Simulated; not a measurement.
## Electronic structure of H4O4Si···HCl in real space

Input file:

```
crystal:
  periodic: [false, false, false]
  atoms:
    - { symbol: Si, position_ang: [0.42159, 0.270516, -0.226792] }
    - { symbol: Cl, position_ang: [-1.237165, 0.206019, 2.675846] }
    - { symbol: O, position_ang: [1.417773, 0.053589, -1.554049] }
    - { symbol: H, position_ang: [1.470264, -0.877173, -1.839833] }
    - { symbol: O, position_ang: [-0.889448, 1.247304, -0.526529] }
    - { symbol: H, position_ang: [-1.628123, 0.807689, -0.983586] }
    - { symbol: O, position_ang: [0.025387, -1.282371, 0.238377] }
    - { symbol: H, position_ang: [-0.472471, -1.302566, 1.081874] }
    - { symbol: O, position_ang: [1.289447, 1.167967, 0.897123] }
    - { symbol: H, position_ang: [2.252363, 1.040826, 0.821814] }
    - { symbol: H, position_ang: [-0.139717, 0.9674, 2.554157] }
basis:
  gaussian: { orbitals: def2-SVP }
hamiltonian:
  xc: blyp
  dispersion: d4
relax:
  f_tol: 0.03
  max_steps: 50
output:
  orbitals: {}
```

Launched as:

```sh
dft run input.yaml --threads 4 --pin off --max-ram 5120MiB --backend cpu --events-out ev --progress --plain --runs-dir out
```

The fields are those of the run's last geometry, not of the input's.

The calculation used an electronic-structure code, RKS BLYP-D4/def2-SVP.

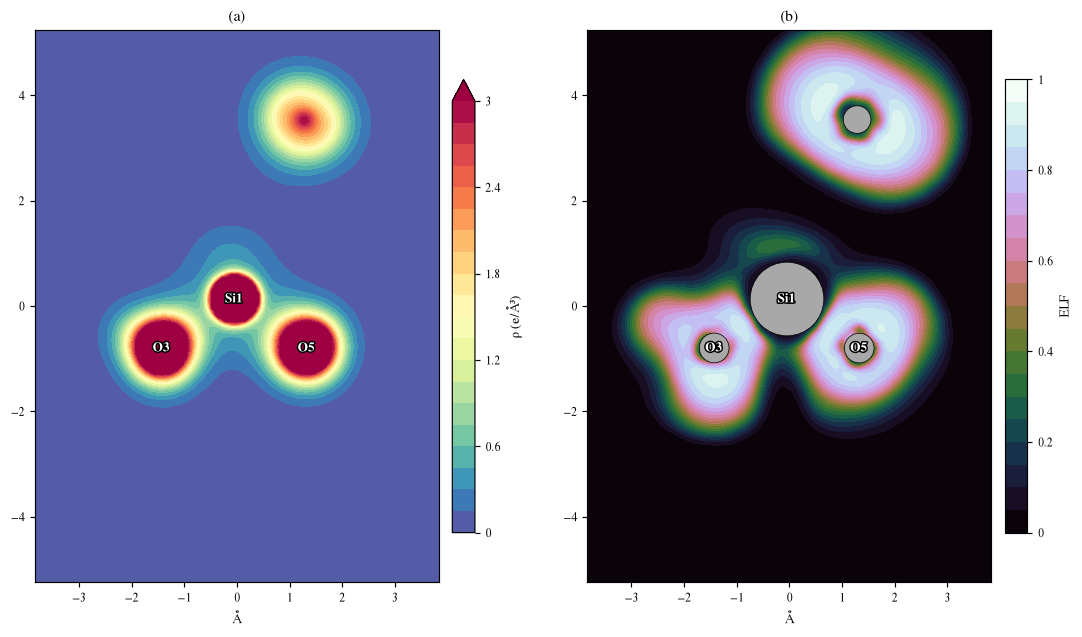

Figure 1. (a) electron density; (b) ELF on the plane of atoms O3, Si1 and O5. Grey discs cover the atomic cores in the ELF map.

> Describe what can be read from this map.

The section cuts through Si and O sites.
Si–O (1.66 Å): ρ at the midpoint is about 1.1 e/Å³; the ELF peaks at about 0.90 between the atoms (a polar covalent bond).
The ELF also peaks beside O3, O5 and Cl2, away from the bonds: lone-pair regions.

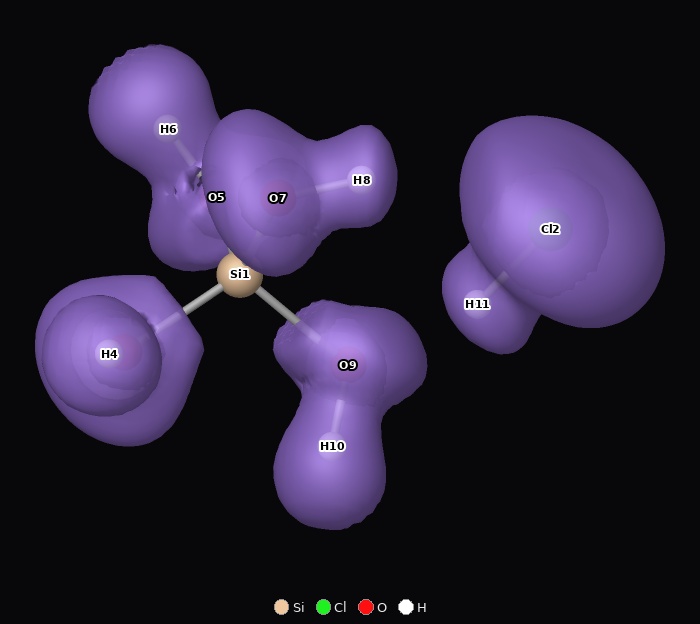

Figure 2. Isosurface of the ELF at 0.75 (purple), seen at an oblique angle. Only the valence region is drawn (cores and ρ < 0.01 e/Å³ removed).

> Describe the localisation domains.

At this value the surface marks out one joined region spread over several atoms (Cl, H), in which their bonds and any lone pairs are merged and four joined regions spread over several atoms (H, O), in which their bonds and any lone pairs are merged. Profiles from the grid: O9···H11 (1.73 Å): the ELF dips to about 0.20 between them.

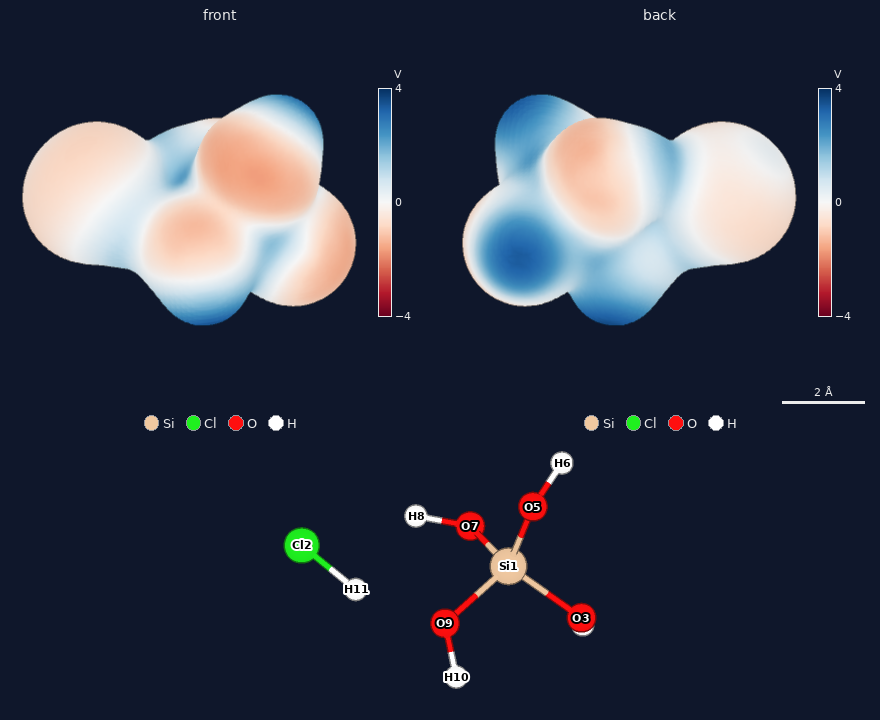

Figure 3. The electrostatic potential painted on the density surface at 0.004 e/bohr³, seen from the front and from behind; the colour scale runs from red (negative) to blue (positive). The bare structure is drawn below in the same view.

> Where is the surface potential most negative and most positive?

The most negative region (about −1.6 V) lies over O5, the most positive (about +3.5 V) over H10. O5 is a likely acceptor of a hydrogen bond.

Cost: a run of the BLYP-D4/def2-SVP relaxation behind this (11 atoms in its input) took 16 s on 4 threads of Arm Neoverse V2, with a peak memory of 0.17 GiB. The host was shared, so the time is rough. The program was a development build.
